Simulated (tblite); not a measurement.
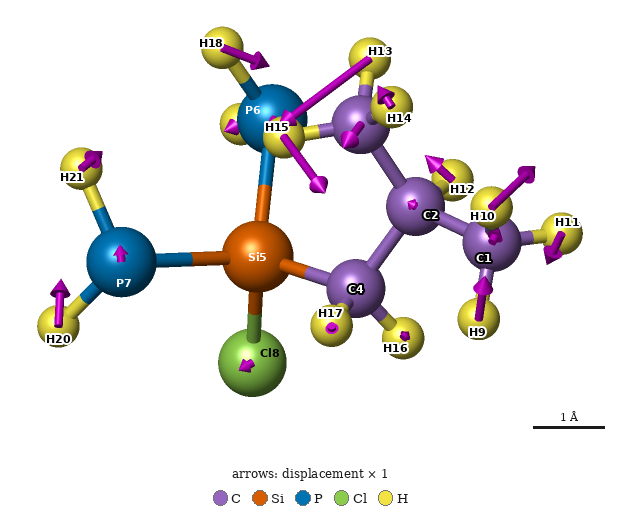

This is a relaxation of C4H13ClP2Si. The starting structure is drawn; purple arrows show the displacements, at their true length. The two geometries are superimposed by the best rigid fit.

A ball-and-stick model, seen at a tilt.

These are results of GFN2-xTB geometry optimisation, gas phase in tblite, not measurements. 

### Atoms of which element are displaced furthest, and by how much?

Hydrogen: up to 1.74 Å, against 0.66 Å for phosphorus.

### Describe the change and its energy.

The largest move after the best rigid fit is that of an H atom, 1.74 Å. Largest moves by element: H 1.74 Å, P 0.66 Å, C 0.63 Å, Cl 0.24 Å, Si 0.12 Å. Among the contacts that change: P–Si 2.172 → 2.274 Å, H–P 1.443 → 1.386 Å, P–Si 2.225 → 2.282 Å, C–Si 1.858 → 1.915 Å. Bond angles that change, for instance: H–P–H 112.0° → 92.5°, H–P–H 109.2° → 92.2°, Si–P–H 110.7° → 94.6°. Among other motions, groups turn about C–C by about 60°, C–C by about 60°. The energy falls by 42.1 kcal/mol in 122 geometry steps. Cost: 2.8 s on 1 thread of Arm Neoverse N1, on a shared host.
